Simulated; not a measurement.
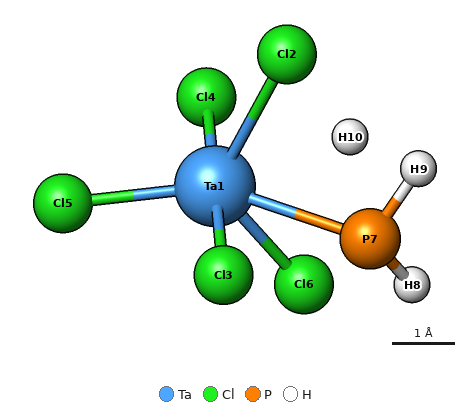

Figure 1. The starting structure (ball-and-stick view, seen at a tilt; atoms are numbered from 1 in the order of the input). Sticks mark near contacts. Bond lengths as drawn: Cl–Ta 2.47 to 2.82 Å, H–P 1.42 Å and P–Ta 2.82 Å.

## TaPH$_{3}$Cl$_{5}$: geometry relaxation (part 1 of 2)

TaPH$_{3}$Cl$_{5}$, computed with RHF/def2-SVP.

The input holds or restrains some coordinates. It belongs to a series of runs on one base structure; here: pulled along the bonds that form and break, towards end A. Figures and captions count atoms from 1; the log counts them from 0 in places.

**Output**
```
The last accepted step is kept in [file] (removed where the run ends without a failure and the disk answers)
Engine: dft, aarch64-unknown-linux-gnu
Functional definition: HF
  exchange = exact_x
  correlation = 0
1548 factors; integrals over basis functions are off by at most 3.2e-4 eV
mean field evaluation 1: about -73338.3303 eV, gradient 5.3e1 eV
mean field evaluation 2: about -73338.5608 eV, gradient 5.4e1 eV
mean field evaluation 4: about -73347.9352 eV, gradient 1.1e1 eV
mean field evaluation 8: about -73348.5369 eV, gradient 1.6e0 eV
mean field evaluation 16: about -73348.6028 eV, gradient 6.5e-5 eV
mean field evaluation 32: about -73344.3285 eV, gradient 4.9e0 eV
mean field evaluation 64: about -73344.9041 eV, gradient 8.9e0 eV
mean field evaluation 96: about -73338.9313 eV, gradient 4.5e1 eV
mean field -73348.60283593 eV, -2695.5114367517 hartree, gradient 6.5e-5 eV, S^2 0.000000; 0 other end points of the search recorded, 0 dependent functions left out
the calculation of the forces begins
reference -73348.60283593 eV, -2695.5114367517 hartree; 58, 58 occupied and 97, 97 virtual orbitals, 1548 factors
relax step   1: F+E_penalty+E_count = -73348.60283593 eV  Δ(F+E_penalty+E_count) = +0.000e0 eV  max|allowed force component| = 3.144e0 eV/Å  E_restraint = 27.55049690 eV  max|allowed force component, restraints' pulls added| = 2.528e1 eV/Å  Δτ_max = 0.0000 Å  (150 SCF iters, accepted)
  distance Ta 0 - P 6 = 2.8200 Å
  distance H 9 - Cl 1 = 1.6761 Å
  distance Ta 0 - Cl 1 = 2.8200 Å
  distance H 9 - P 6 = 1.7444 Å
these checks for a lower state are left out or cut short: starts, cluster_reference, orbital_swaps, neighbouring_geometries, increment
1548 factors; integrals over basis functions are off by at most 3.7e-4 eV
mean field -73348.77700819 eV, -2695.5178374642 hartree, gradient 1.3e-5 eV, S^2 0.000000; 0 other end points of the search recorded, 0 dependent functions left out
[... from here on the field's lines of each further geometry are left out, up to the last ...]
relax step   2: F+E_penalty+E_count = -73348.77700819 eV  Δ(F+E_penalty+E_count) = -1.742e-1 eV  max|allowed force component| = 3.443e0 eV/Å  E_restraint = 11.71431686 eV  max|allowed force component, restraints' pulls added| = 1.777e1 eV/Å  Δτ_max = 0.1946 Å  (53 SCF iters, accepted)
relax step   3: F+E_penalty+E_count = -73350.06241480 eV  Δ(F+E_penalty+E_count) = -1.285e0 eV  max|allowed force component| = 3.488e0 eV/Å  E_restraint = 3.15851020 eV  max|allowed force component, restraints' pulls added| = 7.737e0 eV/Å  Δτ_max = 0.1948 Å  (46 SCF iters, accepted)
relax step   4: F+E_penalty+E_count = -73351.98363025 eV  Δ(F+E_penalty+E_count) = -1.921e0 eV  max|allowed force component| = 3.128e0 eV/Å  E_restraint = 0.42558977 eV  max|allowed force component, restraints' pulls added| = 3.872e0 eV/Å  Δτ_max = 0.1949 Å  (44 SCF iters, accepted)
relax step   5: F+E_penalty+E_count = -73354.29241210 eV  Δ(F+E_penalty+E_count) = -2.309e0 eV  max|allowed force component| = 2.578e0 eV/Å  E_restraint = 0.05025140 eV  max|allowed force component, restraints' pulls added| = 2.865e0 eV/Å  Δτ_max = 0.1949 Å  (42 SCF iters, accepted)
relax step   6: F+E_penalty+E_count = -73355.26546760 eV  Δ(F+E_penalty+E_count) = -9.731e-1 eV  max|allowed force component| = 1.757e0 eV/Å  E_restraint = 0.04757815 eV  max|allowed force component, restraints' pulls added| = 2.690e0 eV/Å  Δτ_max = 0.1950 Å  (38 SCF iters, accepted)
relax step   7: F+E_penalty+E_count = -73355.78839413 eV  Δ(F+E_penalty+E_count) = -5.229e-1 eV  max|allowed force component| = 1.486e0 eV/Å  E_restraint = 0.03027985 eV  max|allowed force component, restraints' pulls added| = 1.276e0 eV/Å  Δτ_max = 0.1998 Å  (39 SCF iters, accepted)
relax step   8: F+E_penalty+E_count = -73356.12021636 eV  Δ(F+E_penalty+E_count) = -3.318e-1 eV  max|allowed force component| = 1.353e0 eV/Å  E_restraint = 0.04488797 eV  max|allowed force component, restraints' pulls added| = 4.754e-1 eV/Å  Δτ_max = 0.1943 Å  (39 SCF iters, accepted)
relax step   9: F+E_penalty+E_count = -73356.22759700 eV  Δ(F+E_penalty+E_count) = -1.074e-1 eV  max|allowed force component| = 1.263e0 eV/Å  E_restraint = 0.03909282 eV  max|allowed force component, restraints' pulls added| = 2.147e-1 eV/Å  Δτ_max = 0.1993 Å  (39 SCF iters, accepted)
relax step  10: F+E_penalty+E_count = -73356.28645636 eV  Δ(F+E_penalty+E_count) = -5.886e-2 eV  max|allowed force component| = 1.217e0 eV/Å  E_restraint = 0.03518735 eV  max|allowed force component, restraints' pulls added| = 1.445e-1 eV/Å  Δτ_max = 0.1993 Å  (40 SCF iters, accepted)
relax step  11: F+E_penalty+E_count = -73356.31594337 eV  Δ(F+E_penalty+E_count) = -2.949e-2 eV  max|allowed force component| = 1.209e0 eV/Å  E_restraint = 0.03424931 eV  max|allowed force component, restraints' pulls added| = 2.021e-1 eV/Å  Δτ_max = 0.1908 Å  (39 SCF iters, accepted)
relax step  12: F+E_penalty+E_count = -73356.33205112 eV  Δ(F+E_penalty+E_count) = -1.611e-2 eV  max|allowed force component| = 1.142e0 eV/Å  E_restraint = 0.03277483 eV  max|allowed force component, restraints' pulls added| = 1.364e-1 eV/Å  Δτ_max = 0.2000 Å  (39 SCF iters, accepted)
relax step  13: F+E_penalty+E_count = -73356.33049195 eV  Δ(F+E_penalty+E_count) = +1.559e-3 eV  max|allowed force component| = 1.158e0 eV/Å  E_restraint = 0.03281067 eV  max|allowed force component, restraints' pulls added| = 3.246e-1 eV/Å  Δτ_max = 0.1622 Å  (40 SCF iters, rejected (line search))
the calculation of the forces begins
reference -73356.33532283 eV, -2695.7956004042 hartree; 58, 58 occupied and 97, 97 virtual orbitals, 1549 factors
relax step  14: F+E_penalty+E_count = -73356.33532283 eV  Δ(F+E_penalty+E_count) = -3.272e-3 eV  max|allowed force component| = 1.157e0 eV/Å  E_restraint = 0.03081336 eV  max|allowed force component, restraints' pulls added| = 1.141e-1 eV/Å  Δτ_max = 0.0778 Å  (40 SCF iters, accepted)
```

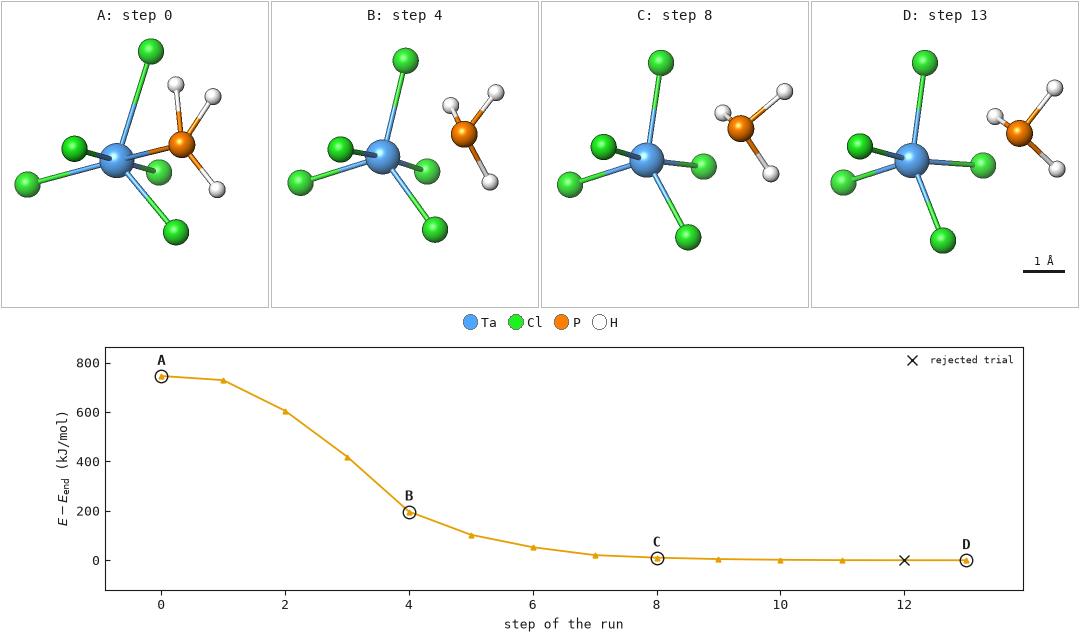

Figure 2. Frames of the restrained relaxation (ball-and-stick view, seen at a tilt) above the curves, on which the letters mark them (the first geometry is step 0 here and step 1 in the log).

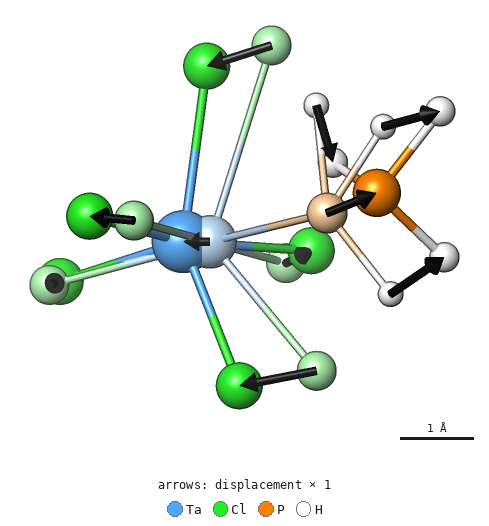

Figure 3. Start (faint) and end (solid) with the displacements as black arrows, at true length (ball-and-stick view, seen at a tilt). The two geometries are laid on each other by the best rigid fit. Over 13 geometry steps the energy falls by 746.1 kJ/mol. Largest force component: 3.1 eV/Å at the start, 1.2 eV/Å at the end. The line search rejected the trial step at point 12 (counted from 0) and went back. Cl6 moves most after the best rigid fit: 1.08 Å. By element the largest moves are Cl 1.08 Å, H 1.03 Å, P 0.78 Å, Ta 0.37 Å. Among the contacts that change: Ta1–P7 2.820 → 3.731 Å, Ta1–Cl2 2.820 → 2.427 Å, P7–H10 1.744 → 1.419 Å, Ta1–Cl5 2.470 → 2.261 Å. Bonds break: Ta1–P7 (2.82 → 3.73 Å). Among the angles that change: H9–P7–H10 44.1° → 92.8°, H8–P7–H10 140.8° → 95.2°, Cl2–Ta1–Cl6 120.0° → 144.2°. (Atoms are counted from 1 in the order of the input.)

```
  distance Ta 0 - P 6 = 3.7307 Å
  distance H 9 - Cl 1 = 2.5800 Å
  distance Ta 0 - Cl 1 = 2.4271 Å
  distance H 9 - P 6 = 1.4190 Å
1549 factors; integrals over basis functions are off by at most 6.5e-4 eV
mean field -73356.33532283 eV, -2695.7956004042 hartree, gradient 1.6e-5 eV, S^2 0.000000; 1 other end points of the search recorded, 0 dependent functions left out
the calculation of the forces begins
reference -73356.33532283 eV, -2695.7956004042 hartree; 58, 58 occupied and 97, 97 virtual orbitals, 1549 factors
Total energy: -73356.33532283 eV, -2695.7956004042 hartree
Atom 0 at    -0.105339     0.305180     0.121099 Å, force     1.122869     0.507589    -0.092996 eV/Å
Atom 1 at     2.282930     0.724470     0.227364 Å, force    -1.157210     0.111225    -0.101667 eV/Å
Atom 2 at    -0.154213     0.716851     2.411788 Å, force     0.017840    -0.000468     0.027869 eV/Å
Atom 3 at     0.304060    -0.610473    -1.990255 Å, force    -0.008347    -0.006631    -0.017486 eV/Å
Atom 4 at    -1.144687     2.195049    -0.555693 Å, force     0.003502    -0.001164    -0.003132 eV/Å
Atom 5 at    -1.746941    -1.300725     0.424276 Å, force    -0.009126    -0.007847     0.010910 eV/Å
Atom 6 at     1.351966    -2.859155     1.455716 Å, force     0.170031    -0.362063    -0.004647 eV/Å
Atom 7 at     0.791791    -3.652703     0.426279 Å, force     0.056740     0.065849     0.069384 eV/Å
Atom 8 at     2.681439    -3.312982     1.277692 Å, force    -0.098398     0.038897     0.030913 eV/Å
Atom 9 at     1.557794    -1.717111     0.639032 Å, force    -0.097900    -0.345387     0.080851 eV/Å
Dipole moment:    -0.100834    -0.094188    -0.104022 e Å
```

**Trajectory as extended XYZ (Å, eV, eV/Å), 14 frames, from step=1 to step=14**
```
10
Properties=species:S:1:pos:R:3:forces:R:3 step=1 energy=-73348.60284
Ta    0.0000    0.0000    0.0000    0.1158  -2.5499   0.2779
Cl    2.8200    0.0000    0.0000   -2.0883  -1.1019   1.0428
Cl    0.0000    0.0000    2.4700   -1.1433   3.1438  -0.6013
Cl    0.0000    0.0000   -2.4700    0.3396  -0.0690   2.1557
Cl   -1.2350    2.1390    0.0000    1.0583  -1.7550   0.2963
Cl   -1.2350   -2.1390    0.0000   -2.9164   2.9298  -2.0337
P     0.8892   -2.2651    1.4252   -0.2932  -0.9507   2.1892
H     0.0933   -3.3878    1.0754    2.3317  -0.4875  -0.6183
H     2.2461   -2.5276    1.0992    1.1530  -0.3876  -0.7804
H     2.2402   -1.3311    0.8375    1.4428   1.2281  -1.9282
10
Properties=species:S:1:pos:R:3:forces:R:3 step=2 energy=-73348.77701
Ta    0.0296    0.1209   -0.0867    1.1047  -3.4431   2.4261
Cl    2.7606    0.1258   -0.0750   -2.2114   0.5644  -0.1217
Cl   -0.0120    0.0354    2.4555   -0.9433   2.5444  -1.3978
Cl    0.0043    0.0002   -2.4522    0.1782   0.1148   1.3570
Cl   -1.2259    2.1254    0.0030    0.9085  -1.3339  -0.0947
Cl   -1.2588   -2.0979   -0.0197   -1.7920   3.3465  -1.8318
P     0.9739   -2.3940    1.5382   -0.3726   0.6180   3.2599
H     0.1178   -3.4031    1.0660    1.9851  -0.5214  -1.3947
H     2.2766   -2.5406    1.0872    2.6681  -1.5198  -0.4487
H     2.1528   -1.4837    0.9209   -1.5253  -0.3700  -1.7535
10
Properties=species:S:1:pos:R:3:forces:R:3 step=3 energy=-73350.06241
Ta    0.0784    0.1972   -0.1226    0.8438  -3.1401   2.7772
Cl    2.6873    0.2702   -0.1610   -2.7232   0.7268  -0.2455
Cl   -0.0242    0.0677    2.4292   -0.6639   2.0664  -1.8760
Cl    0.0052    0.0040   -2.4372    0.1016   0.1571   0.7587
Cl   -1.2123    2.1081   -0.0028    0.7270  -0.7582  -0.2865
Cl   -1.2755   -2.0439   -0.0461   -0.5709   3.4879  -1.4398
P     1.0417   -2.4947    1.6681    0.3520  -0.6771   3.1793
H     0.1464   -3.4049    1.0387    1.9087   0.1934  -1.1248
H     2.3200   -2.5761    1.0907    2.3713  -2.9293  -0.0287
H     2.0519   -1.6394    0.9802   -2.3466   0.8730  -1.7139
```

The run behind this (10 atoms in its input) took 46 s of wall time on 4 threads of Arm Neoverse V1, with a peak memory of 0.56 GiB. The command was `dft run input.yaml --threads 4 --pin off --max-ram 5120MiB --backend cpu --events-out ev --progress --plain --runs-dir out`. The host was shared, so the time is rough. The program was a development build.
